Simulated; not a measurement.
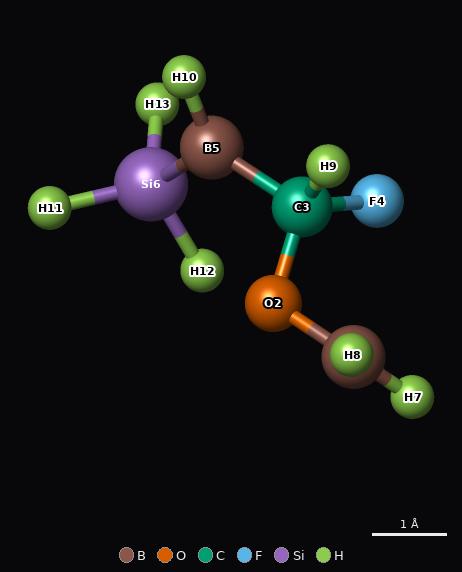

This is the input geometry for a relaxation of CH7B2FOSi. A ball-and-stick model, seen from a free direction.

The run prepares the start of a later molecular dynamics calculation, from a guessed geometry.

All numbers below come from RKS r2SCANh-D4/6-31G.

Input file:
```yaml
crystal:
  periodic: [false, false, false]
  atoms:
    - { symbol: B, position_ang: [-1.9352, -1.7068, 0.4755] }
    - { symbol: O, position_ang: [-1.0261, -0.7849, -0.2239] }
    - { symbol: C, position_ang: [-0.5643, 0.1718, 0.68] }
    - { symbol: F, position_ang: [0.3488, -0.4247, 1.6433] }
    - { symbol: B, position_ang: [0.3453, 1.2288, -0.1152] }
    - { symbol: Si, position_ang: [1.9227, 0.7018, -1.0883] }
    - { symbol: H, position_ang: [-1.5844, -2.6563, 0.9814] }
    - { symbol: H, position_ang: [-3.0941, -1.3697, 0.4696] }
    - { symbol: H, position_ang: [-1.3513, 0.7493, 1.2371] }
    - { symbol: H, position_ang: [0.04, 2.3785, -0.0598] }
    - { symbol: H, position_ang: [1.7456, 1.0347, -2.4845] }
    - { symbol: H, position_ang: [2.1196, -0.7599, -0.9392] }
    - { symbol: H, position_ang: [3.0539, 1.4026, -0.5613] }
basis:
  gaussian: { orbitals: "6-31G" }
hamiltonian:
  xc: r2scanh
  dispersion: d4
relax:
  f_tol: 0.02
  max_steps: 40
scf:
  lower_state_search: "off"
```

Run as
```bash
dft run input.yaml --threads 2 --pin off --max-ram 3072MiB --backend cpu --events-out ev --progress --plain --runs-dir out
```

### What does the optimiser find from here?

The largest move after the best rigid fit is that of H7, 1.29 Å. Largest moves by element: H 1.29 Å, F 0.71 Å, O 0.29 Å, C 0.26 Å, B 0.23 Å, Si 0.14 Å. Near-neighbour distances that change, for instance: B5–Si6 1.927 → 2.019 Å, B1–O2 1.472 → 1.383 Å, Si6–H13 1.431 → 1.502 Å, Si6–H11 1.446 → 1.508 Å. Among the angles between lasting bonds that change: B5–C3–H9 107.7° → 121.5°, B1–O2–C3 109.0° → 122.6°, F4–C3–B5 104.0° → 93.5°. Among other motions, groups turn about B1–O2 by about 85°, B5–Si6 by about 35°, C3–B5 by about 35°. After 22 accepted moves (26 points after the start) the energy has fallen by 1.175 eV. The largest force component goes from 2.6 to 0.014 eV/Å. The line search rejected the trial steps at points 7, 9, 16, 23 of the run, counted from 0.

Step by step:

| step | E − E(0), eV | largest force component, eV/Å | note |
| --- | --- | --- | --- |
| 0 | 0.0000 | 2.5533 |  |
| 1 | -0.4438 | 0.9224 |  |
| 2 | -0.6020 | 0.6157 |  |
| 3 | -0.6956 | 0.9344 |  |
| 4 | -0.8583 | 1.2627 |  |
| 5 | -1.0628 | 0.5977 |  |
| 6 | -1.1448 | 0.2770 |  |
| 7 | -1.1225 | 0.3146 | rejected |
| 8 | -1.1540 | 0.2933 |  |
| 9 | -1.1537 | 0.4771 | rejected |
| 10 | -1.1619 | 0.0826 |  |
| 11 | -1.1642 | 0.0922 |  |
| 12 | -1.1652 | 0.0582 |  |
| 13 | -1.1663 | 0.0855 |  |
| 14 | -1.1678 | 0.1331 |  |
| 15 | -1.1690 | 0.1084 |  |
| 16 | -1.1684 | 0.2497 | rejected |
| 17 | -1.1705 | 0.1154 |  |
| 18 | -1.1724 | 0.0992 |  |
| 19 | -1.1731 | 0.0720 |  |
| 20 | -1.1738 | 0.0554 |  |
| 21 | -1.1746 | 0.0375 |  |
| 22 | -1.1750 | 0.0610 |  |
| 23 | -1.1744 | 0.0787 | rejected |
| 24 | -1.1751 | 0.0180 |  |
| 25 | -1.1751 | 0.0241 |  |
| 26 | -1.1752 | 0.0135 |  |

The structure at the end:

```xyz
13

B    -1.8112   -1.7704    0.3184
O    -0.8391   -0.8441   -0.0127
C    -0.7009    0.3969    0.6649
F     0.0458    0.1586    1.9136
B     0.4019    1.3547    0.0736
Si    1.8898    0.5724   -1.0442
H    -1.7895   -2.7921   -0.2857
H    -2.6208   -1.4966    1.1558
H    -1.6784    0.7748    0.9738
H     0.3435    2.5046    0.3855
H     1.3715    0.4346   -2.4535
H     2.3077   -0.7889   -0.5758
H     3.1001    1.4606   -1.0989
```

After the run, drawn alike:

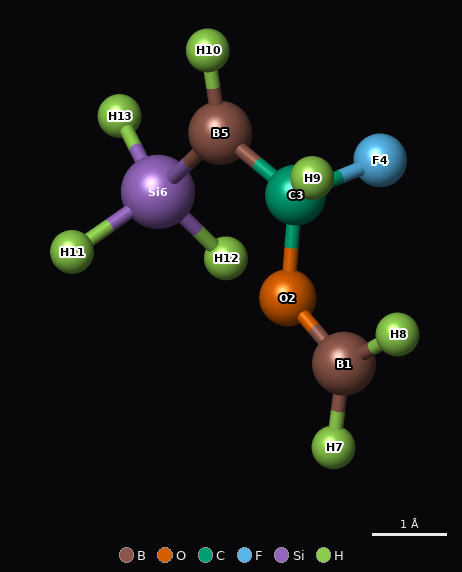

Limits of the set-up: the basis has no polarisation functions, which atoms past neon need.

The r2SCANh-D4/6-31G relaxation behind this (13 atoms in its input) took 2.4 min (wall time) on 2 threads of Arm Neoverse N1, with a peak memory of 0.2 GiB. The host was shared, so the time is rough. The program was a development build.
